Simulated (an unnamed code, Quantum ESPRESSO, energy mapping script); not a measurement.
# CrSe2 in the CdI2 structure: energy mapping under PBE, QE, GBRV, part 2 of 2

Wanted: the magnetic order of CrSe2 in the CdI2 structure, its couplings and an estimate of its ordering temperature, by PBE, QE, GBRV.

PBE; plane waves, collinear spin, no spin–orbit coupling.

So far. Step 5 (Order 4: compensated +−, cell B of 6 atoms): The run ends antiferromagnetic, 33.86 meV a magnetic atom above the parallel order of its cell (energies taken at zero occupation width, not the printed F). Step 6 (Parallel start in cell C (9 atoms)): The run ends ferromagnetic. For each magnetic atom its energy differs from the parallel run of the first cell by 2.01 meV, an error that one common reference would have brought in.

### 7. Order 6: uncompensated ++−, cell C of 9 atoms

Level of this step: PBE, GBRV potentials (Quantum ESPRESSO).

This order reverses 4 of the 6 neighbours at 3.53 Å, 0 of the 2 neighbours at 5.31 Å and 0 of the 6 neighbours at 6.11 Å, counted for an average magnetic atom.

pw.in

```
&control
  calculation = 'scf'
  prefix = 'pw'
  outdir = './tmp/'
  pseudo_dir = './pseudo/'
  verbosity = 'low'
/
&system
  ibrav = 0
  nat = 9
  ntyp = 3
  ecutwfc = 45
  ecutrho = 360
  nbnd = 57
  occupations = 'smearing'
  smearing = 'fd'
  degauss = 0.00367493
  nspin = 2
  starting_magnetization(1) = 0.2143
  starting_magnetization(2) = -0.2143
/
&electrons
  conv_thr = 2.2e-08
  electron_maxstep = 120
  mixing_beta = 0.3
  mixing_mode = 'plain'
/
ATOMIC_SPECIES
  Cr1 51.9961 Cr.upf
  Cr2 51.9961 Cr.upf
  Se 78.9710 Se.upf
CELL_PARAMETERS angstrom
  0.00000000 0.00000000 -5.30832437
  0.00000000 6.11076566 0.00000000
  5.29207830 -3.05538283 0.00000000
ATOMIC_POSITIONS crystal
  Cr1 0.00000000 0.00000000 0.00000000
  Cr1 0.00000000 0.33333333 0.66666667
  Cr2 0.00000000 0.66666667 0.33333333
  Se 0.73059478 0.33333333 0.00000000
  Se 0.73059478 0.66666667 0.66666667
  Se 0.73059478 0.00000000 0.33333333
  Se 0.26940522 0.33333333 0.33333333
  Se 0.26940522 0.66666667 0.00000000
  Se 0.26940522 0.00000000 0.66666667
K_POINTS automatic
  6 6 6 0 0 0
```

Launch:

```sh
$ OMP_NUM_THREADS=1 mpirun -n 4 pw.x -nk 4 -in pw.in > pw.out
```

What it wrote:

```text
[banner, memory and clock lines left out]
Program PWSCF v.7.5 starts
[...]
unit-cell volume          =    1158.4464 (a.u.)^3
     number of atoms/cell      =            9
[...]
number of electrons       =        78.00
     number of Kohn-Sham states=           57
     kinetic-energy cutoff     =      45.0000  Ry
     charge density cutoff     =     360.0000  Ry
[...]
internal energy E=F+TS    =    -788.36232583 Ry
     The total energy is F=E-TS. E is the sum of the following terms:
     one-electron contribution =    -368.38026785 Ry
     hartree contribution      =     215.79654140 Ry
     xc contribution           =    -245.87041914 Ry
     ewald contribution        =    -389.90818025 Ry
     total magnetization       =     2.11 Bohr mag/cell
     absolute magnetization    =     8.41 Bohr mag/cell
     convergence has been achieved in  15 iterations
[key lines of the parts left out:]
!    total energy              =    -788.36657354 Ry
the Fermi energy is     9.1023 ev
```

The run ends ferrimagnetic, 71.07 meV a magnetic atom above the parallel order of its cell (energies taken at zero occupation width, not the printed F).

### 8. Order 7: parallel, cell D of 6 atoms

The parallel order again, as the reference for this cell.

pw.in

```
&control
  calculation = 'scf'
  prefix = 'pw'
  outdir = './tmp/'
  pseudo_dir = './pseudo/'
  verbosity = 'low'
/
&system
  ibrav = 0
  nat = 6
  ntyp = 2
  ecutwfc = 45
  ecutrho = 360
  nbnd = 41
  occupations = 'smearing'
  smearing = 'fd'
  degauss = 0.00367493
  nspin = 2
  starting_magnetization(1) = 0.2143
/
&electrons
  conv_thr = 1.5e-08
  electron_maxstep = 120
  mixing_beta = 0.3
  mixing_mode = 'plain'
/
ATOMIC_SPECIES
  Cr 51.9961 Cr.upf
  Se 78.9710 Se.upf
CELL_PARAMETERS angstrom
  -3.52805220 0.00000000 0.00000000
  0.00000000 6.11076566 0.00000000
  1.76402610 -3.05538283 -5.30832437
ATOMIC_POSITIONS crystal
  Cr 0.00000000 0.00000000 0.00000000
  Cr 0.50000000 0.50000000 0.00000000
  Se 0.86529739 0.19863072 0.73059478
  Se 0.36529739 0.69863072 0.73059478
  Se 0.13470261 0.80136928 0.26940522
  Se 0.63470261 0.30136928 0.26940522
K_POINTS automatic
  9 6 9 0 0 0
```

What it wrote:

```text
[banner, memory and clock lines left out]
Program PWSCF v.7.5 starts
[...]
unit-cell volume          =     772.2976 (a.u.)^3
     number of atoms/cell      =            6
[...]
number of electrons       =        52.00
     number of Kohn-Sham states=           41
     kinetic-energy cutoff     =      45.0000  Ry
     charge density cutoff     =     360.0000  Ry
[...]
internal energy E=F+TS    =    -525.58591462 Ry
     The total energy is F=E-TS. E is the sum of the following terms:
     one-electron contribution =    -245.64652729 Ry
     hartree contribution      =     143.94474706 Ry
     xc contribution           =    -163.94534756 Ry
     ewald contribution        =    -259.93878683 Ry
     total magnetization       =     4.45 Bohr mag/cell
     absolute magnetization    =     6.30 Bohr mag/cell
     convergence has been achieved in  14 iterations
[key lines of the parts left out:]
!    total energy              =    -525.58788403 Ry
the Fermi energy is     9.1175 ev
```

The run ends ferromagnetic. For each magnetic atom its energy differs from the parallel run of the first cell by 0.98 meV, an error that one common reference would have brought in.

### 9. Compensated +− start in cell D (6 atoms)

This order reverses 4 of the 6 neighbours at 3.53 Å, 2 of the 2 neighbours at 5.31 Å and 4 of the 6 neighbours at 6.11 Å, counted for an average magnetic atom.

Edit pw.in of step 8 so:

```diff
@@ -10,6 +10,6 @@
   nat = 6
-  ntyp = 2
+  ntyp = 3
   ecutwfc = 45
   ecutrho = 360
-  nbnd = 41
+  nbnd = 38
   occupations = 'smearing'
@@ -19,2 +19,3 @@
   starting_magnetization(1) = 0.2143
+  starting_magnetization(2) = -0.2143
 /
@@ -27,3 +28,4 @@
 ATOMIC_SPECIES
-  Cr 51.9961 Cr.upf
+  Cr1 51.9961 Cr.upf
+  Cr2 51.9961 Cr.upf
   Se 78.9710 Se.upf
@@ -34,4 +36,4 @@
 ATOMIC_POSITIONS crystal
-  Cr 0.00000000 0.00000000 0.00000000
-  Cr 0.50000000 0.50000000 0.00000000
+  Cr1 0.00000000 0.00000000 0.00000000
+  Cr2 0.50000000 0.50000000 0.00000000
   Se 0.86529739 0.19863072 0.73059478
```

What it wrote:

```text
[banner, memory and clock lines left out]
Program PWSCF v.7.5 starts
[...]
unit-cell volume          =     772.2976 (a.u.)^3
     number of atoms/cell      =            6
[...]
number of electrons       =        52.00
     number of Kohn-Sham states=           38
     kinetic-energy cutoff     =      45.0000  Ry
     charge density cutoff     =     360.0000  Ry
[...]
internal energy E=F+TS    =    -525.57350060 Ry
     The total energy is F=E-TS. E is the sum of the following terms:
     one-electron contribution =    -245.58980465 Ry
     hartree contribution      =     143.87137908 Ry
     xc contribution           =    -163.91628820 Ry
     ewald contribution        =    -259.93878683 Ry
     total magnetization       =    -0.00 Bohr mag/cell
     absolute magnetization    =     5.56 Bohr mag/cell
     convergence has been achieved in  13 iterations
[key lines of the parts left out:]
!    total energy              =    -525.57633875 Ry
the Fermi energy is     9.1309 ev
```

The run ends antiferromagnetic, 81.50 meV a magnetic atom above the parallel order of its cell (energies taken at zero occupation width, not the printed F).

### 10. From energies to couplings

Each energy difference is a sum of couplings weighted by the pairs that the order reverses. A few near shells are fitted to the differences by least squares. Energies are those extrapolated to zero occupation width, not the free energies F.

The orders side by side; each is measured from the parallel order in the same cell and on the same mesh:

| order | atoms | energy (meV a magnetic atom) | moments (μB) | moments kept as typed | opposed neighbours at 3.53, 5.31, 6.11 Å |
| --- | --- | --- | --- | --- | --- |
| parallel in cell A | 6 | 0.00 | 2.43 | yes | 0, 0, 0 |
| compensated +− in cell A | 6 | 67.54 | 2.35 | yes | 4, 0, 4 |
| parallel in cell B | 6 | 0.00 | 2.44 | yes | 0, 0, 0 |
| compensated +− in cell B | 6 | 33.86 | 2.48 | yes | 0, 2, 0 |
| parallel in cell C | 9 | 0.00 | 2.43 | yes | 0, 0, 0 |
| uncompensated ++− in cell C | 9 | 71.07 | 2.31 to 2.33 | yes | 4, 0, 0 |
| parallel in cell D | 6 | 0.00 | 2.43 | yes | 0, 0, 0 |
| compensated +− in cell D | 6 | 81.50 | 2.33 | yes | 4, 2, 4 |

Fitted to E = −Σ J e·e over ordered pairs of unit vectors (J > 0 favours parallel moments):

| pair | distance (Å) | neighbours | J (meV) |
| --- | --- | --- | --- |
| Cr–Cr | 3.53 | 6 | 8.88 |
| Cr–Cr | 5.31 | 2 | 6.81 |
| Cr–Cr | 6.11 | 6 | -1.27 |

These orders cannot tell some unfitted shells from fitted ones: the value at 3.53 Å holds J(3.53) + J(7.06) + 2 J(8.83), the value at 5.31 Å holds J(5.31) + 6 J(8.83) and the value at 6.11 Å holds J(6.11) − J(7.06) − 2 J(8.83); other unfitted shells add to the values wholly or in part.

Adding the shell at 6.37 Å gives 7.6, 4.7, -0.44 and 0.62 meV and a mean-field temperature of 465 K, an exact solve that tests nothing.

In mean field these couplings order at 459 K, at q = 0 (the pattern repeats with the chemical cell).

### 11. Monte Carlo

Mean field ignores fluctuations and overstates the ordering temperature, so the model is also sampled. The heat capacity peaks where order sets in.

Classical unit spins with these couplings on 12×12×8 copies of a cell that holds the lowest order (1152 spins), heat-bath sweeps, cooled from random directions, 897 sweeps to settle and 2691 measured at each temperature, averaged over 4 runs.

| T (K) | order along the lowest pattern | net moment | heat capacity (k_B a spin) |
| --- | --- | --- | --- |
| 55.0 | 0.94 | 0.94 | 1.06 |
| 94.1 | 0.89 | 0.89 | 1.06 |
| 153 | 0.81 | 0.81 | 1.19 |
| 192 | 0.75 | 0.75 | 1.28 |
| 231 | 0.68 | 0.68 | 1.48 |
| 290 | 0.51 | 0.51 | 2.06 |
| 309 | 0.40 | 0.40 | 2.27 |
| 329 | 0.25 | 0.25 | 1.89 |
| 368 | 0.11 | 0.11 | 0.85 |
| 407 | 0.08 | 0.08 | 0.58 |
| 465 | 0.06 | 0.06 | 0.39 |
| 505 | 0.06 | 0.06 | 0.32 |

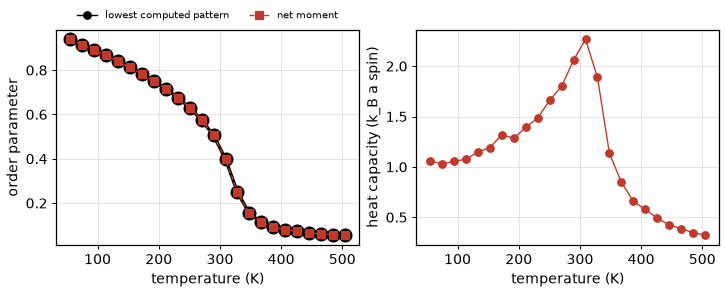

Order parameter and heat capacity against temperature.

The smoothed heat capacity peaks at 303 K.

### 12. Beside the first set of runs

| quantity | this set | first set |
| --- | --- | --- |
| J at 3.53 Å, meV | 8.88 | 9.80 |
| J at 5.31 Å, meV | 6.81 | -1.95 |
| J at 6.11 Å, meV | -1.27 | -0.743 |

The coupling that led in the first set goes from 9.80 to 8.88 meV.

### 13. Results

```
lowest order tried                                              : parallel
largest fitted value (a combination of shells), Cr–Cr at 3.53 Å : 8.88 meV
ordering temperature, mean field                                : 459 K
heat-capacity peak, Monte Carlo                                 : 303 K
```

**Reading.** Of the orders tried, CrSe2 in the CdI2 structure prefers parallel moments under PBE, QE, GBRV, and the heat capacity of the fitted model peaks near 303 K (Monte Carlo, classical spins). The coupling at 3.53 Å is 0.91 times that of the first set. The largest fitted value is 8.9 meV, at 3.53 Å. It is a combination of shells that these orders cannot split, so neither its size nor its sign can be laid on that pair alone. The orders also reverse pairs at 6.37 and 7.06 Å, which are not fitted, so the fitted values hold their part too. With 4 differences for 3 couplings the fit misses by 6.6 meV at most, which is not small: farther shells, terms beyond the Heisenberg form or the mesh can cause that. In the fitted orders moments change by up to 4.9 % against the parallel run of the same cell, so their size stays put. Every order is gapless on its mesh at this level. In a metal exchange reaches farther, and a short model of fixed moments is less apt; where the compound is in fact an insulator, these couplings come from a wrongly metallic state. Monte Carlo puts the peak at 0.66 of the mean-field temperature, since mean field leaves out fluctuations. In tests on simple cubic and body-centred models such peaks lay 5 to 6 % under the bulk value. The cell was built from a prototype and relaxed; a distortion that needs a larger cell, or another structure that the compound may prefer, is not captured.

[Logs and program files are shortened in this print: banners, set-up blocks, solver, clock and traceback lines can be left out without a mark of their own.]

[Logs are printed without paths, hosts, clocks, repeated set-up lines and the standing remarks that a program may print on its own settings, such as how far it seeks lower states.]

[Hosts, paths, dates, database ids (printed as entryN), source tags and the programs' standing remarks are cut or masked in the printed files.]

[Where a cell is said to come from a database of computed structures, the database is the Materials Project.]
